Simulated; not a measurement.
## Run report: C2H7AlBF, molecular dynamics (part 3 of 3)

The same run, continued: C2H7AlBF; UKS B3LYP-D4/STO-3G. It belongs to a series of runs on one base structure; here: dynamics from the last frame of an earlier run.

Geometry of the input (Å):
```
C  -1.2249  0.7204  -0.3675
C  0.0580  -0.2496  -0.3744
Al 0.1331  -1.2049  1.2778
B  1.4496  0.4185  -0.6289
F  1.5843  1.6894  -0.4415
H  -1.0218  1.5928  0.2345
H  -2.1186  0.2995  0.0759
H  -1.5214  1.0425  -1.3794
H  -0.0188  -0.9331  -1.2032
H  0.7815  -2.6018  1.3423
H  -0.0715  -0.3785  2.4753
H  2.3810  -0.2640  -0.9052
```

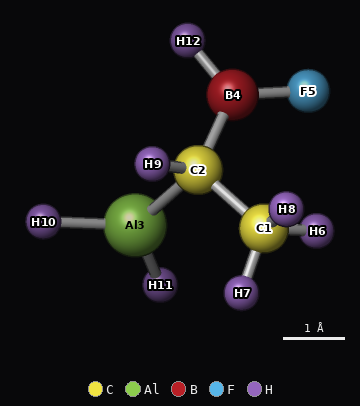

The geometry at step 26 of the log (ball-and-stick view, seen at a tilt; atoms are numbered from 1 in the order of the input).

**Trajectory as extended XYZ, continued**
```
12
Properties=species:S:1:pos:R:3:forces:R:3 step=20 time_fs=20.0 energy=-12027.33485 temperature=322.1
C    -1.2041    0.6935   -0.4108    0.6222   0.4752   1.0333
C     0.0267   -0.2702   -0.4468    0.4748   1.2157   1.1257
Al    0.1846   -1.1592    1.3004    0.0597  -1.1133  -1.5894
B     1.4162    0.4424   -0.6261   -0.2546  -1.0911  -0.3878
F     1.6032    1.7285   -0.4041   -0.2038   0.0824   0.0582
H    -0.9598    1.6794    0.0757   -0.1829  -0.9125  -0.2050
H    -1.9937    0.1910    0.1697   -0.5805   0.5091  -0.2624
H    -1.5472    0.9309   -1.4167   -0.4267  -0.0613  -0.4405
H    -0.2295   -1.1135   -1.0907    0.5170  -0.1794  -0.4692
H     0.3524   -2.6485    1.1613    0.0910   0.0810   0.1167
H    -0.0017   -0.6142    2.6291   -0.1067   0.8513   1.0085
H     2.3720   -0.2194   -0.8753   -0.0094   0.1429   0.0119
12
Properties=species:S:1:pos:R:3:forces:R:3 step=21 time_fs=21.0 energy=-12027.31209 temperature=304.5
C    -1.2034    0.6898   -0.4154    0.2432   0.5615   1.2444
C     0.0293   -0.2732   -0.4442    0.1910   0.9497   0.7272
Al    0.1888   -1.1559    1.2999   -0.0176  -1.5055  -1.4592
B     1.4187    0.4438   -0.6212   -0.3152  -1.1158  -0.5217
F     1.6036    1.7322   -0.4028   -0.1979  -0.0260   0.0688
H    -0.9569    1.6786    0.0730   -0.2025  -0.9853  -0.3030
H    -2.0059    0.1979    0.1809   -0.2034   0.6293  -0.5564
H    -1.5523    0.9292   -1.4264   -0.3160  -0.1454  -0.1780
H    -0.2476   -1.1246   -1.0923    0.7678   0.1905  -0.1635
H     0.3295   -2.6636    1.1518    0.0898   0.4230   0.1628
H    -0.0030   -0.6200    2.6356   -0.0668   0.8244   0.9202
H     2.3673   -0.2240   -0.8822    0.0275   0.1997   0.0583
12
Properties=species:S:1:pos:R:3:forces:R:3 step=22 time_fs=22.0 energy=-12027.27890 temperature=279.1
C    -1.2025    0.6866   -0.4190   -0.1541   0.5795   1.2877
C     0.0321   -0.2754   -0.4411   -0.1030   0.6690   0.3317
Al    0.1929   -1.1531    1.2989   -0.1223  -1.8056  -1.2102
B     1.4209    0.4443   -0.6167   -0.3603  -1.0455  -0.6258
F     1.6038    1.7360   -0.4016   -0.1969  -0.1808   0.0682
H    -0.9547    1.6748    0.0694   -0.1916  -0.9324  -0.3411
H    -2.0188    0.2068    0.1902    0.1360   0.6967  -0.8004
H    -1.5585    0.9270   -1.4368   -0.1746  -0.2315   0.1325
H    -0.2632   -1.1351   -1.0944    1.0048   0.5415   0.1293
H     0.3069   -2.6773    1.1428    0.1029   0.7179   0.2056
H    -0.0045   -0.6232    2.6451   -0.0124   0.7532   0.7262
H     2.3626   -0.2280   -0.8888    0.0714   0.2382   0.0964
12
Properties=species:S:1:pos:R:3:forces:R:3 step=23 time_fs=23.0 energy=-12027.24011 temperature=249.4
C    -1.2018    0.6838   -0.4216   -0.5173   0.5291   1.1839
C     0.0348   -0.2771   -0.4378   -0.3770   0.4309  -0.0143
Al    0.1970   -1.1510    1.2974   -0.2483  -2.0078  -0.8712
B     1.4227    0.4439   -0.6128   -0.3966  -0.8922  -0.6998
F     1.6040    1.7396   -0.4003   -0.2008  -0.3744   0.0580
H    -0.9530    1.6679    0.0646   -0.1514  -0.7599  -0.3204
H    -2.0313    0.2180    0.1970    0.4064   0.7009  -0.9704
H    -1.5651    0.9241   -1.4467   -0.0215  -0.3080   0.4441
H    -0.2757   -1.1439   -1.0961    1.2043   0.8235   0.3692
H     0.2847   -2.6887    1.1345    0.1280   0.9503   0.2427
H    -0.0060   -0.6239    2.6568    0.0532   0.6495   0.4530
H     2.3583   -0.2312   -0.8952    0.1211   0.2581   0.1253
12
Properties=species:S:1:pos:R:3:forces:R:3 step=24 time_fs=24.0 energy=-12027.20317 temperature=221.2
C    -1.2015    0.6814   -0.4232   -0.8059   0.4126   0.9675
C     0.0372   -0.2784   -0.4344   -0.6071   0.2694  -0.2813
Al    0.2010   -1.1495    1.2956   -0.3872  -2.1141  -0.4799
B     1.4242    0.4426   -0.6095   -0.4297  -0.6752  -0.7451
F     1.6041    1.7431   -0.3989   -0.2089  -0.5943   0.0405
H    -0.9519    1.6587    0.0589   -0.0851  -0.4822  -0.2472
H    -2.0424    0.2314    0.2007    0.5885   0.6410  -1.0536
H    -1.5719    0.9202   -1.4552    0.1249  -0.3647   0.7142
H    -0.2843   -1.1500   -1.0966    1.3498   1.0081   0.5330
H     0.2628   -2.6971    1.1269    0.1617   1.1116   0.2726
H    -0.0073   -0.6226    2.6701    0.1253   0.5269   0.1342
H     2.3543   -0.2336   -0.9011    0.1737   0.2609   0.1451
12
Properties=species:S:1:pos:R:3:forces:R:3 step=25 time_fs=25.0 energy=-12027.17529 temperature=199.9
C    -1.2018    0.6793   -0.4240   -0.9887   0.2435   0.6791
C     0.0391   -0.2795   -0.4313   -0.7766   0.2006  -0.4531
Al    0.2049   -1.1488    1.2937   -0.5301  -2.1301  -0.0748
B     1.4253    0.4408   -0.6068   -0.4624  -0.4182  -0.7647
F     1.6040    1.7462   -0.3976   -0.2202  -0.8247   0.0181
H    -0.9510    1.6478    0.0524    0.0013  -0.1254  -0.1339
H    -2.0517    0.2468    0.2011    0.6710   0.5213  -1.0451
H    -1.5782    0.9151   -1.4614    0.2495  -0.3948   0.9094
H    -0.2885   -1.1529   -1.0954    1.4321   1.0825   0.6095
H     0.2415   -2.7019    1.1202    0.2005   1.1978   0.2945
H    -0.0083   -0.6196    2.6837    0.1985   0.3978  -0.1958
H     2.3508   -0.2351   -0.9066    0.2250   0.2498   0.1567
12
Properties=species:S:1:pos:R:3:forces:R:3 step=26 time_fs=26.0 energy=-12027.16112 temperature=189.0
C    -1.2029    0.6775   -0.4243   -1.0416   0.0524   0.3620
C     0.0404   -0.2805   -0.4285   -0.8744   0.2302  -0.5209
Al    0.2085   -1.1489    1.2917   -0.6685  -2.0622   0.3103
B     1.4260    0.4386   -0.6049   -0.4949  -0.1458  -0.7622
F     1.6039    1.7490   -0.3962   -0.2329  -1.0495  -0.0067
H    -0.9501    1.6366    0.0454    0.0981   0.2696  -0.0004
H    -2.0588    0.2639    0.1980    0.6481   0.3489  -0.9450
H    -1.5838    0.9087   -1.4647    0.3410  -0.3949   1.0067
H    -0.2882   -1.1523   -1.0923    1.4467   1.0423   0.5942
H     0.2208   -2.7029    1.1144    0.2407   1.2074   0.3077
H    -0.0086   -0.6153    2.6967    0.2682   0.2723  -0.5077
H     2.3481   -0.2358   -0.9115    0.2696   0.2294   0.1621
12
Properties=species:S:1:pos:R:3:forces:R:3 step=27 time_fs=27.0 energy=-12027.16148 temperature=189.1
C    -1.2048    0.6757   -0.4243   -0.9471  -0.1136   0.0630
C     0.0410   -0.2813   -0.4261   -0.8940   0.3571  -0.4810
Al    0.2120   -1.1497    1.2898   -0.7958  -1.9158   0.6497
B     1.4263    0.4362   -0.6036   -0.5246   0.1187  -0.7419
F     1.6036    1.7512   -0.3948   -0.2456  -1.2532  -0.0318
H    -0.9489    1.6263    0.0384    0.1910   0.6468   0.1266
H    -2.0639    0.2821    0.1920    0.5198   0.1335  -0.7580
H    -1.5882    0.9011   -1.4648    0.3922  -0.3646   0.9917
H    -0.2833   -1.1484   -1.0873    1.3932   0.8874   0.4862
H     0.2009   -2.7000    1.1096    0.2790   1.1408   0.3119
H    -0.0081   -0.6101    2.7081    0.3306   0.1580  -0.7796
H     2.3462   -0.2358   -0.9160    0.3014   0.2049   0.1633
12
Properties=species:S:1:pos:R:3:forces:R:3 step=28 time_fs=28.0 energy=-12027.17313 temperature=197.8
C    -1.2075    0.6738   -0.4242   -0.6985  -0.2012  -0.1694
C     0.0408   -0.2818   -0.4242   -0.8348   0.5737  -0.3357
Al    0.2151   -1.1512    1.2882   -0.9065  -1.6966   0.9258
B     1.4261    0.4340   -0.6030   -0.5466   0.3558  -0.7074
F     1.6032    1.7527   -0.3935   -0.2568  -1.4221  -0.0557
H    -0.9471    1.6180    0.0319    0.2623   0.9433   0.2177
H    -2.0672    0.3007    0.1835    0.2957  -0.1114  -0.4954
H    -1.5914    0.8924   -1.4617    0.3996  -0.3056   0.8578
H    -0.2739   -1.1416   -1.0807    1.2756   0.6232   0.2892
H     0.1818   -2.6935    1.1059    0.3124   0.9997   0.3071
H    -0.0065   -0.6045    2.7171    0.3829   0.0598  -0.9967
H     2.3453   -0.2352   -0.9199    0.3148   0.1813   0.1627
12
Properties=species:S:1:pos:R:3:forces:R:3 step=29 time_fs=29.0 energy=-12027.18963 temperature=210.2
C    -1.2108    0.6717   -0.4243   -0.3094  -0.1693  -0.2909
C     0.0400   -0.2818   -0.4225   -0.7037   0.8606  -0.0975
Al    0.2180   -1.1534    1.2869   -0.9965  -1.4107   1.1285
B     1.4254    0.4320   -0.6030   -0.5547   0.5505  -0.6621
F     1.6027    1.7536   -0.3922   -0.2650  -1.5454  -0.0771
H    -0.9444    1.6127    0.0260    0.2948   1.1052   0.2494
H    -2.0697    0.3190    0.1735    0.0004  -0.3665  -0.1786
H    -1.5933    0.8826   -1.4559    0.3636  -0.2216   0.6073
H    -0.2604   -1.1329   -1.0732    1.1036   0.2659   0.0158
H     0.1638   -2.6837    1.1031    0.3381   0.7877   0.2931
H    -0.0036   -0.5986    2.7228    0.4234  -0.0189  -1.1502
H     2.3454   -0.2340   -0.9233    0.3054   0.1628   0.1623
12
Properties=species:S:1:pos:R:3:forces:R:3 step=30 time_fs=30.0 energy=-12027.20383 temperature=221.0
C    -1.2143    0.6695   -0.4246    0.1746  -0.0090  -0.2710
C     0.0387   -0.2811   -0.4209   -0.5178   1.1783   0.2043
Al    0.2204   -1.1560    1.2860   -1.0627  -1.0678   1.2527
B     1.4242    0.4306   -0.6036   -0.5430   0.6933  -0.6084
F     1.6020    1.7536   -0.3909   -0.2689  -1.6146  -0.0950
H    -0.9408    1.6110    0.0209    0.2775   1.1062   0.2124
H    -2.0721    0.3361    0.1629   -0.3209  -0.6068   0.1574
H    -1.5941    0.8722   -1.4481    0.2893  -0.1184   0.2549
H    -0.2434   -1.1233   -1.0656    0.8956  -0.1486  -0.3058
H     0.1469   -2.6715    1.1012    0.3540   0.5115   0.2705
H     0.0006   -0.5928    2.7248    0.4512  -0.0759  -1.2352
H     2.3465   -0.2322   -0.9262    0.2710   0.1519   0.1632
12
Properties=species:S:1:pos:R:3:forces:R:3 step=31 time_fs=31.0 energy=-12027.21206 temperature=227.5
C    -1.2176    0.6673   -0.4252    0.6711   0.2504  -0.1038
C     0.0369   -0.2795   -0.4191   -0.3037   1.4611   0.5181
Al    0.2225   -1.1590    1.2856   -1.1030  -0.6826   1.2973
B     1.4225    0.4298   -0.6048   -0.5070   0.7798  -0.5478
F     1.6012    1.7529   -0.3896   -0.2670  -1.6235  -0.1089
H    -0.9364    1.6128    0.0165    0.2101   0.9582   0.1159
H    -2.0756    0.3513    0.1528   -0.6038  -0.8033   0.4656
H    -1.5939    0.8613   -1.4395    0.1883  -0.0046  -0.1657
H    -0.2236   -1.1142   -1.0590    0.6782  -0.5580  -0.6273
H     0.1311   -2.6576    1.1002    0.3587   0.1829   0.2403
H     0.0062   -0.5873    2.7229    0.4658  -0.1095  -1.2493
H     2.3485   -0.2300   -0.9286    0.2122   0.1492   0.1656
12
Properties=species:S:1:pos:R:3:forces:R:3 step=32 time_fs=32.0 energy=-12027.21720 temperature=231.9
C    -1.2205    0.6653   -0.4258    1.0735   0.5528   0.1825
C     0.0349   -0.2767   -0.4169   -0.0916   1.6226   0.7747
Al    0.2242   -1.1622    1.2856   -1.1167  -0.2772   1.2629
B     1.4204    0.4297   -0.6065   -0.4451   0.8098  -0.4810
F     1.6003    1.7513   -0.3885   -0.2579  -1.5682  -0.1181
H    -0.9312    1.6176    0.0125    0.1036   0.7055  -0.0161
H    -2.0810    0.3639    0.1441   -0.7766  -0.9306   0.6952
H    -1.5931    0.8505   -1.4315    0.0790   0.1077  -0.5986
H    -0.2015   -1.1068   -1.0544    0.4801  -0.8779  -0.8828
H     0.1164   -2.6431    1.1000    0.3518  -0.1799   0.2045
H     0.0133   -0.5821    2.7170    0.4674  -0.1179  -1.1915
H     2.3511   -0.2273   -0.9304    0.1326   0.1532   0.1685
```

**Results in brief**

```tsv
quantity	value
outcome	finished
mean temperature over the second half	259 K
trajectory	32 steps, 32 fs
ensemble	nve
temperature in the input	300.0 K
time step	1.0 fs
potential energy (last step)	−12027.2174 eV
mean-field energy (last step)	−12026.8515 eV
largest force (length of the vector) (last step)	1.800 eV/Å
wall time	2 min
peak memory	0.13 GiB
```

So short a trajectory is not equilibrated.

Hardware: one thread of Arm Neoverse V1. The host was shared with other jobs. The program was a development build.
